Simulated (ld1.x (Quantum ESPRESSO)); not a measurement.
**Pseudopotential generation for Nd: PAW, PBEsol**

Aim: build the potential from the settings below, then test how well it stands in for the atom: other configurations, scattering, ghost states and the plane-wave cutoff that it needs.

The numbers are computed with ld1.x (Quantum ESPRESSO) 7.5 (PBEsol, scalar-relativistic, spin-unpolarised reference atom).

## Step 1: The design

Typed settings, in words:

- element: neodymium (Nd, Z = 60)
- type: PAW
- frozen core: [Kr] 4d10
- valence charge: 14
- reference configuration: 4f4 5s2 5p6 5d0 6s1 6p0 (charge +1)
- partial waves: 5s (bound): rcut 1.85, rcutus 2.20 bohr; 6s (bound): rcut 1.85, rcutus 2.20 bohr; 5p (bound): rcut 2.45, rcutus 2.90 bohr; 6p (bound, empty): rcut 2.45, rcutus 2.90 bohr; 5d (bound, empty): rcut 2.65, rcutus 3.35 bohr; 5d channel at 0.05 Ry: rcut 2.65, rcutus 3.35 bohr; 4f (bound): rcut 1.25, rcutus 1.50 bohr; 4f channel at 1.8 Ry: rcut 1.25, rcutus 1.50 bohr
- local potential: all-electron potential smoothed inside 2.55 bohr (lloc = -2)
- core correction: Bessel-smoothed model core inside 1.40 bohr
- augmentation charge: GAUSS, radius 1.00 bohr

The nodes and maxima of the atom's own shells, from an earlier all-electron run, set the scale for the radii.

All-electron outer shells of the reference configuration (PBEsol, scalar-relativistic, ld1.x):

| shell | level (eV) | outermost node (bohr) | outermost maximum (bohr) |
| --- | --- | --- | --- |
| 4p | -231.59 | 0.32 | 0.59 |
| 4d | -122.47 | 0.29 | 0.62 |
| 5s | -46.47 | 0.72 | 1.32 |
| 5p | -28.07 | 0.77 | 1.50 |
| 6s | -8.20 | 1.76 | 3.55 |
| 4f | -7.70 | – | 0.67 |
| 5d | -7.33 | 0.88 | 2.16 |
| 6p | -5.21 | 2.10 | 4.45 |

## Step 2: Generation

File Nd.in:

```
 &input
   title='Nd', zed=60., rel=1, dft='PBESOL', iswitch=3,
   config='[Xe] 4f4 5d0 6s1 6p0',
   nld=4, rlderiv=3.65, eminld=-5.0, emaxld=5.0, deld=0.02
 /
 &inputp
   pseudotype=3, lpaw=.true., tm=.true., lloc=-2, rcloc=2.55,
   nlcc=.true., new_core_ps=.true., rcore=1.40,
   which_augfun='GAUSS', rmatch_augfun=1.00,
   file_pseudopw='Nd.UPF', file_wfcaegen='ae.wfc', file_wfcncgen='nc.wfc', file_beta='beta', file_chi='chi', file_wfcusgen='us.wfc'
 /
8
5S  1  0   2.00   0.00  1.85  2.20  0.0
6S  2  0   1.00   0.00  1.85  2.20  0.0
5P  2  1   6.00   0.00  2.45  2.90  0.0
6P  3  1   0.00   0.00  2.45  2.90  0.0
5D  3  2   0.00   0.00  2.65  3.35  0.0
5D  3  2   0.00   0.05  2.65  3.35  0.0
4F  4  3   4.00   0.00  1.25  1.50  0.0
4F  4  3   0.00   1.80  1.25  1.50  0.0
 &test
   configts(1)='4f4 5s2 5p6 5d0 6s1 6p0'
 /
```

Launch:

```sh
$ ld1.x < Nd.in > Nd.out
```

What the program wrote to Nd.out (without the banner and most projector matrices):

```text
     Program LD1 v.7.5
     --------------------------- All-electron run ----------------------------

     Nd
     scalar relativistic calculation

     atomic number is 60.00
     dft =PBESOL   lsd =0 sic =0 latt =0  beta=0.20 tr2=1.0E-14
     Exchange-correlation= PBESOL
                           (   1   4  10   8   0   0   0)
     mesh =1257 r(mesh) = 100.04854 a.u. xmin = -7.00 dx = 0.01250
     1 Ry =  13.60569312 eV, c = 137.03599908

     n l     nl                  e(Ry)          e(Ha)          e(eV)
     1 0     1S 1( 2.00)     -3189.1441     -1594.5721    -43390.5165
     2 0     2S 1( 2.00)      -516.2088      -258.1044     -7023.3780
     2 1     2P 1( 6.00)      -461.5574      -230.7787     -6279.8077
     3 0     3S 1( 2.00)      -112.3142       -56.1571     -1528.1123
     3 1     3P 1( 6.00)       -95.0814       -47.5407     -1293.6485
     4 0     4S 1( 2.00)       -22.6656       -11.3328      -308.3817
     4 1     4P 1( 6.00)       -17.0215        -8.5107      -231.5892
     3 2     3D 1(10.00)       -71.1650       -35.5825      -968.2492
     5 0     5S 1( 2.00)        -3.4158        -1.7079       -46.4742
     5 1     5P 1( 6.00)        -2.0630        -1.0315       -28.0680
     4 2     4D 1(10.00)        -9.0015        -4.5007      -122.4714
     4 3     4F 1( 4.00)        -0.5656        -0.2828        -7.6960
     5 2     5D 1( 0.00)        -0.5385        -0.2693        -7.3268
     6 0     6S 1( 1.00)        -0.6025        -0.3013        -8.1974
     6 1     6P 1( 0.00)        -0.3828        -0.1914        -5.2086

     final scf error:  8.9E-15 reached in  34 iterations

     Etot =  -19240.513031 Ry,   -9620.256516 Ha, -261780.515835 eV

     Ekin =   20477.661843 Ry,   10238.830922 Ha,  278612.782915 eV
     Encl =  -46713.366947 Ry,  -23356.683474 Ha, -635567.735423 eV
     Eh   =    7432.112254 Ry,    3716.056127 Ha,  101119.038590 eV
     Exc  =    -436.920182 Ry,    -218.460091 Ha,   -5944.601917 eV

     normalization and overlap integrals

     s(1S/1S) =  1.000000  <r> =   0.0236  <r2> =    0.0008  r(max) =   0.0151
     s(2S/2S) =  1.000000  <r> =   0.1010  <r2> =    0.0120  r(max) =   0.0857
     s(2P/2P) =  1.000000  <r> =   0.0888  <r2> =    0.0096  r(max) =   0.0693
     s(3S/3S) =  1.000000  <r> =   0.2664  <r2> =    0.0811  r(max) =   0.2449
     s(3P/3P) =  1.000000  <r> =   0.2646  <r2> =    0.0811  r(max) =   0.2389
     s(4S/4S) =  1.000000  <r> =   0.6075  <r2> =    0.4164  r(max) =   0.5659
     s(4P/4P) =  1.000000  <r> =   0.6434  <r2> =    0.4708  r(max) =   0.5875
     s(3D/3D) =  1.000000  <r> =   0.2418  <r2> =    0.0688  r(max) =   0.1956
     s(5S/5S) =  1.000000  <r> =   1.4720  <r2> =    2.4373  r(max) =   1.3240
     s(5P/5P) =  1.000000  <r> =   1.7238  <r2> =    3.3742  r(max) =   1.5003
     s(4D/4D) =  1.000000  <r> =   0.7074  <r2> =    0.5809  r(max) =   0.6176
     s(4F/4F) =  1.000000  <r> =   1.1056  <r2> =    1.7007  r(max) =   0.6657
     s(5D/5D) =  1.000000  <r> =   2.8641  <r2> =    9.7632  r(max) =   2.1558
     s(6S/6S) =  1.000000  <r> =   4.0059  <r2> =   18.0071  r(max) =   3.5543
     s(6P/6P) =  1.000000  <r> =   5.0682  <r2> =   28.8460  r(max) =   4.4511

     ------------------------ End of All-electron run ------------------------

     --------------------- Generating PAW atomic setup --------------------

      Generating local potential from pseudized AE potential:
      Matching radius rcloc =   2.5500
      Enforcing V''(0)=0 (lloc=-2)

      Local pseudo, rcloc= 2.536 Estimated cut-off energy=     4.96 Ry

      Computing core charge for nlcc:

       r > 1.41 : true rho core
      Core charge pseudized with two Bessel functions
      Integrated core pseudo-charge :   7.81
      Wfc-us  5S rcutus= 2.183  Estimated cut-off energy=    11.34 Ry
      Wfc-us  6S rcutus= 2.183  Estimated cut-off energy=    22.36 Ry
      Wfc-us  5P rcutus= 2.874  Estimated cut-off energy=    10.45 Ry
      Wfc-us  6P rcutus= 2.874  Estimated cut-off energy=    19.57 Ry
      Wfc-us  5D rcutus= 3.339  Estimated cut-off energy=    10.37 Ry
      Wfc-us  5D rcutus= 3.339  Estimated cut-off energy=    15.83 Ry
      Wfc-us  4F rcutus= 1.500  Estimated cut-off energy=    70.10 Ry
      Wfc-us  4F rcutus= 1.500  Estimated cut-off energy=   118.83 Ry

     Required augmentation: GAUSS   radius:    1.000000
     Message from routine us2paw:
     GAUSS augmentation functions are ususally harder than BESSEL; use BESSEL instead unless you have discontinuity in local potential

     Estimated PAW energy = -529.476599 Ryd

     The PAW screened D coefficients
     0.72836     0.40743     0.00000     0.00000     0.00000     0.00000
     0.00000     0.00000
     0.40743     0.12037     0.00000     0.00000     0.00000     0.00000
     0.00000     0.00000
     0.00000     0.00000    -1.06108     0.03060     0.00000     0.00000
     0.00000     0.00000
     0.00000     0.00000     0.03060    -0.24828     0.00000     0.00000
     0.00000     0.00000
     0.00000     0.00000     0.00000     0.00000    -0.21605    -0.13015
     0.00000     0.00000
     0.00000     0.00000     0.00000     0.00000    -0.13015    -0.10878
     0.00000     0.00000
     0.00000     0.00000     0.00000     0.00000     0.00000     0.00000
    -4.12700    -3.72326
     0.00000     0.00000     0.00000     0.00000     0.00000     0.00000
    -3.72326    -8.70247

     The PAW descreened D coefficients (US)
    -3.40122    -1.35741     0.00000     0.00000     0.00000     0.00000
     0.00000     0.00000
    -1.35741    -0.65429     0.00000     0.00000     0.00000     0.00000
     0.00000     0.00000
     0.00000     0.00000     0.94682    -1.66603     0.00000     0.00000
     0.00000     0.00000
     0.00000     0.00000    -1.66603    -2.23278     0.00000     0.00000
     0.00000     0.00000
     0.00000     0.00000     0.00000     0.00000     1.14877     0.62106
     0.00000     0.00000
     0.00000     0.00000     0.00000     0.00000     0.62106     0.24501
     0.00000     0.00000
     0.00000     0.00000     0.00000     0.00000     0.00000     0.00000
    -0.55985    -2.33297
     0.00000     0.00000     0.00000     0.00000     0.00000     0.00000
    -2.33297    -8.75663

     ------------------- End of pseudopotential generation -------------------

     [... the all-electron block is printed once more ...]


     Computing logarithmic derivative in   3.66719
     Computing logarithmic derivative in   3.66719
     Computing the partial wave expansion
     R is outside the sphere for l=    0 j= 0.00
     R is outside the sphere for l=    0 j= 0.00
     R is outside the sphere for l=    1 j= 0.00
     R is outside the sphere for l=    1 j= 0.00
     R is outside the sphere for l=    2 j= 0.00
     R is outside the sphere for l=    2 j= 0.00
     R is outside the sphere for l=    3 j= 0.00
     R is outside the sphere for l=    3 j= 0.00

     ---------------------- Testing the pseudopotential ----------------------

     Nd
     scalar relativistic calculation

     atomic number is 60.00   valence charge is 14.00
     dft = SLA  PW   PSX  PSC   lsd =0 sic =0 latt =0  beta=0.20 tr2=1.0E-14
     mesh =1257 r(mesh) = 100.04854 xmin = -7.00 dx = 0.01250

     n l     nl             e AE (Ry)        e PS (Ry)    De AE-PS (Ry)
     4 3     4F   1( 4.00)       -0.56565       -0.56557       -0.00008
     1 0     5S   1( 2.00)       -3.41579       -3.41578       -0.00001
     2 1     5P   1( 6.00)       -2.06296       -2.06292       -0.00004
     3 2     5D   1( 0.00)       -0.53851       -0.53849       -0.00002
     2 0     6S   1( 1.00)       -0.60250       -0.60250       -0.00000
     3 1     6P   1( 0.00)       -0.38282       -0.38284        0.00001

     eps = 9.2E-15  iter = 12

     Etot =  -19240.513031 Ry,   -9620.256516 Ha, -261780.515835 eV
     Etotps =  -529.476598 Ry,    -264.738299 Ha,   -7203.896113 eV

     Ekin =     221.495909 Ry,     110.747955 Ha,    3013.605370 eV
     Encl =    -409.546103 Ry,    -204.773051 Ha,   -5572.158596 eV
     Ehrt =      95.493935 Ry,      47.746967 Ha,    1299.261174 eV
     Ecxc =    -436.920340 Ry,    -218.460170 Ha,   -5944.604061 eV
     (Ecc =     -13.830629 Ry,      -6.915315 Ha,    -188.175296 eV)

     ---------------------- End of pseudopotential test ----------------------
```

Wall time 2.8 s (1 thread of Neoverse-V2, shared host). (Generation and the later configuration tests together.)

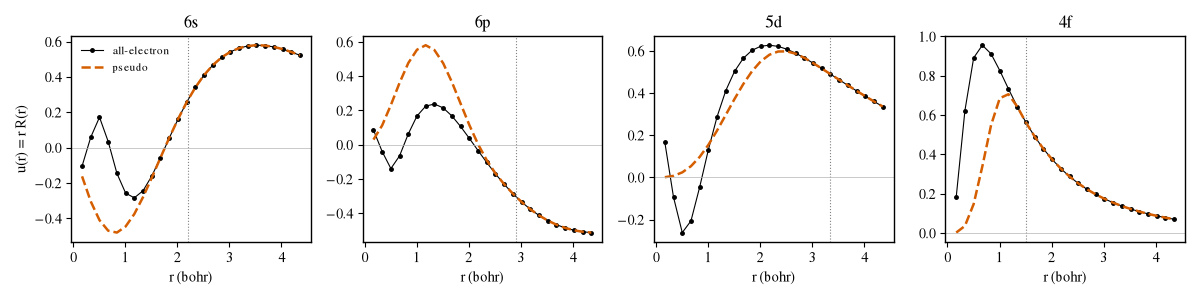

All-electron and pseudo partial waves (6s, 6p, 5d, 4f), with the matching radii dotted. The curves join 26 sampled radii, too few to resolve the innermost nodes.

## Step 3: Configuration tests

File Nd.test.in:

```
 &input
   title='Nd', zed=60., rel=1, dft='PBESOL', iswitch=2,
   config='[Xe] 4f4 5d0 6s1 6p0'
 /
 &test
   file_pseudo='Nd.UPF', nconf=8,
   configts(1)='4f4 5s2 5p6 5d0 6s1 6p0',
   configts(2)='4f4 5s2 5p6 5d0 6s2 6p0',
   configts(3)='4f4 5s2 5p6 5d0 6s0 6p0',
   configts(4)='4f3 5s2 5p6 5d0 6s0 6p0',
   configts(5)='4f4 5s2 5p6 5d0.5 6s1.5 6p0',
   configts(6)='4f4 5s2 5p6 5d0 6s0 6p1',
   configts(7)='4f2 5s2 5p6 5d0 6s0 6p0',
   configts(8)='4f4 5s2 5p6 5d0 6s1.5 6p0'
 /
```

Launch:

```sh
$ ld1.x < Nd.test.in > Nd.test.out
```

Nd.test.out, the pseudopotential blocks:

```text
     ---------------------- Testing the pseudopotential ----------------------

     Nd
     scalar relativistic calculation

     atomic number is 60.00   valence charge is 14.00
     dft =SLA  PW   PSX  PSC   lsd =0 sic =0 latt =0  beta=0.20 tr2=1.0E-14
     mesh =1257 r(mesh) = 100.04854 xmin = -7.00 dx = 0.01250

     n l     nl             e AE (Ry)        e PS (Ry)    De AE-PS (Ry)
     4 3     4F   1( 4.00)       -0.56565       -0.56557       -0.00008
     1 0     5S   1( 2.00)       -3.41579       -3.41578       -0.00001
     2 1     5P   1( 6.00)       -2.06296       -2.06292       -0.00004
     3 2     5D   1( 0.00)       -0.53851       -0.53849       -0.00002
     2 0     6S   1( 1.00)       -0.60250       -0.60250       -0.00000
     3 1     6P   1( 0.00)       -0.38282       -0.38284        0.00001

     eps = 5.0E-15  iter = 14

     Etot =  -19240.513031 Ry,   -9620.256516 Ha, -261780.515835 eV
     Etotps =  -529.476598 Ry,    -264.738299 Ha,   -7203.896113 eV

     Ekin =     221.495910 Ry,     110.747955 Ha,    3013.605381 eV
     Encl =    -409.546104 Ry,    -204.773052 Ha,   -5572.158607 eV
     Ehrt =      95.493935 Ry,      47.746968 Ha,    1299.261176 eV
     Ecxc =    -436.920340 Ry,    -218.460170 Ha,   -5944.604062 eV
     (Ecc =     -13.830629 Ry,      -6.915315 Ha,    -188.175296 eV)

     ---------------------- End of pseudopotential test ----------------------
```

7 tests gave no usable energy difference (4f4 5s2 5p6 5d0 6s2 6p0; 4f4 5s2 5p6 5d0 6s0 6p0; 4f3 5s2 5p6 5d0 6s0 6p0; 4f4 5s2 5p6 5d0.5 6s1.5 6p0; others); the test run stopped with "negative rho".

## Step 4: Logarithmic derivatives

Taken from the files of the generation run. The phase is arctan(r·u′/u) with u = r·R, unwrapped, with energies in Ry. A pole is an energy at which the radial function vanishes at the test radius. The pseudo phase is shifted by a multiple of π to meet the all-electron one at the reference energy. Levels narrower than the energy grid can be missing from the poles. The last column is the largest difference on the grid between −1 and +1 Ry.

| channel | radius (bohr) | reference (Ry) | poles AE | poles PS | window around the reference with phases within 0.05 rad (Ry) | largest difference near zero (rad) |
| --- | --- | --- | --- | --- | --- | --- |
| s | 3.67 | -0.60 | -3.40, 0.68 | -3.40, 0.68 | the whole range | 0.000 |
| p | 3.67 | -0.38 | -2.02, 1.55 | -2.02, 1.49 | below 2.6 | 0.005 |
| d | 3.67 | -0.54 | -0.19, 3.17 | -0.19, 3.06 | below 4.4 | 0.006 |
| f | 3.67 | -0.57 | -0.54, 1.81 | -0.54, 1.81 | below 3.3 | 0.007 |

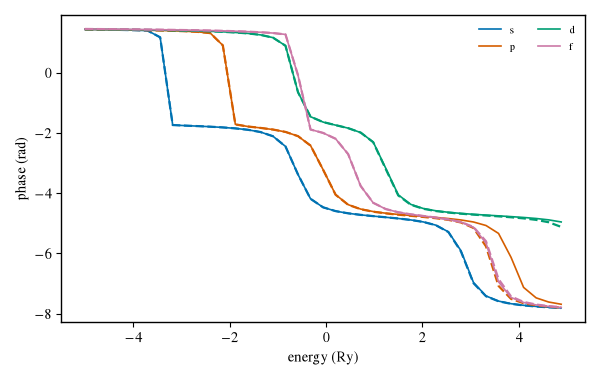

Phases by channel: all-electron solid, pseudo dashed.

## Step 5: Cutoff and ghost test in a Bessel basis

This step uses the generator's waves and projectors in a separate script. Basis: spherical Bessel functions vanishing at 20 bohr, q² up to the cutoff; potential fixed at the reference.

All-electron valence levels (Ry): 5s -3.4158, 6s -0.6025, 5p -2.0630, 6p -0.3828, 5d -0.5385, 4f -0.5656. The lowest levels of each channel (Ry) by cutoff; the last column sums, over occupied levels, occupation times the distance from the level at 400 Ry. A positive value at high cutoff is not a bound level.

```csv
cutoff (Ry),s #1,s #2,p #1,p #2,d #1,f #1,Σ f·Δε (mRy)
8,-3.4061,-0.5960,-2.0597,-0.3559,-0.5378,-0.0843,1971.2
15,-3.4156,-0.6018,-2.0629,-0.3820,-0.5385,-0.0867,1917.9
21,-3.4157,-0.6025,-2.0629,-0.3826,-0.5385,-0.1045,1845.0
35,-3.4158,-0.6025,-2.0630,-0.3828,-0.5385,-0.4824,333.0
50,-3.4158,-0.6025,-2.0630,-0.3828,-0.5385,-0.5565,36.7
60,-3.4158,-0.6025,-2.0630,-0.3828,-0.5385,-0.5639,7.1
70,-3.4158,-0.6025,-2.0630,-0.3828,-0.5385,-0.5646,4.1
90,-3.4158,-0.6025,-2.0630,-0.3828,-0.5385,-0.5653,1.4
100,-3.4158,-0.6025,-2.0630,-0.3828,-0.5385,-0.5655,0.6
120,-3.4158,-0.6025,-2.0630,-0.3828,-0.5385,-0.5656,0.4
400,-3.4158,-0.6025,-2.0630,-0.3828,-0.5385,-0.5657,0.0
```

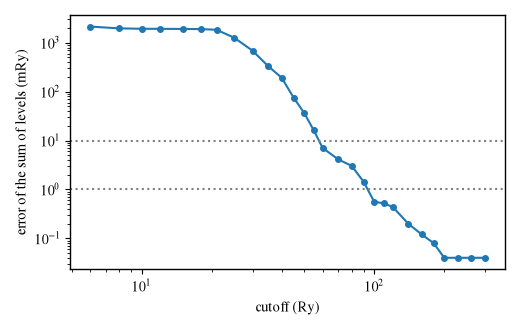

Occupation-weighted error of the valence levels against the cutoff; the dotted lines mark 10 and 1 mRy.

The sum stays within 10 mRy from 60 Ry and within 1 mRy from 100 Ry. The sum leaves out empty levels, which can need more. Ghost test: no level below the all-electron spectrum of its channel (s, p, d, f tested).

## Step 6: Summary of results

| quantity | value |
| --- | --- |
| cutoffs for 10 and 1 mRy, occupied levels | 60 Ry and 100 Ry |
| bound ghosts | none found |
| configuration tests | no usable energy difference |
| largest phase difference near zero energy, channels read | 0.007 rad |
| lowest eigenvalue of the overlap (Bessel basis) | 0.091 (p) |

The test run broke off, so later configurations gave nothing; no test gave an energy difference. It counts as of middling hardness, with 60 Ry needed at the looser tolerance. The slowest occupied level is 4f: taken alone it needs 80 Ry to come within 1 mRy, against 15 Ry for 6s. It is free of bound ghosts as far as tested. Near zero energy the phases of the channels with partial waves agree within 0.007 rad. These are tests on the free atom; a crystal test is still owed.
